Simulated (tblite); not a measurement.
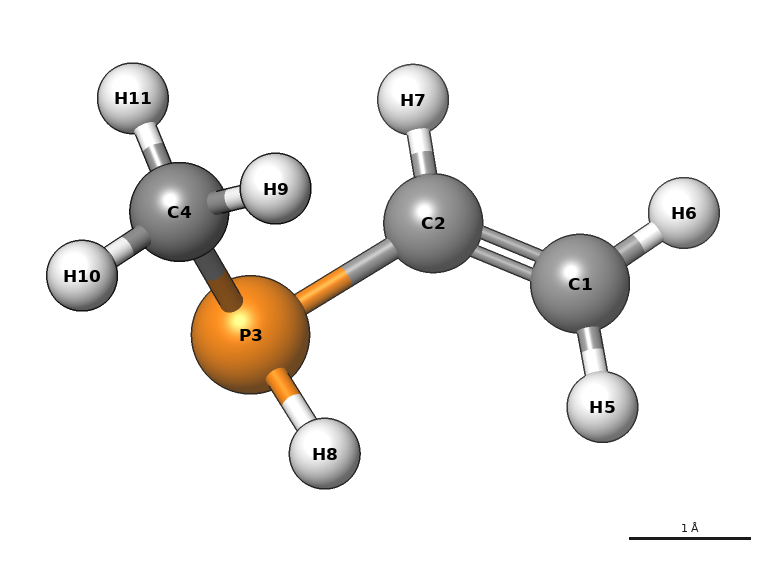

The view is orthographic, and the bar gives the scale. The computed structure is the end point of a GFN2-xTB optimisation. A GFN2-xTB frequency run at this geometry shows a minimum.

Give an XYZ file in the frame of the picture: x to the right, y up, z towards the viewer, origin at the mean of the atomic positions.

```xyz
11
C3H7P
C    1.83  -0.25  -0.82
C    0.61   0.25  -0.83
P   -0.91  -0.68  -0.49
C   -1.50   0.35   0.95
H    2.02  -1.28  -0.55
H    2.70   0.34  -1.08
H    0.44   1.28  -1.13
H   -0.29  -1.67   0.29
H   -0.70   0.54   1.65
H   -2.31  -0.18   1.44
H   -1.89   1.29   0.57
```

The GFN2-xTB harmonic vibrations run behind this (11 atoms in its input) needed 0.13 s of wall time on one thread of Arm Neoverse V2, with a peak memory of 0.18 GiB. The host was shared with other jobs.
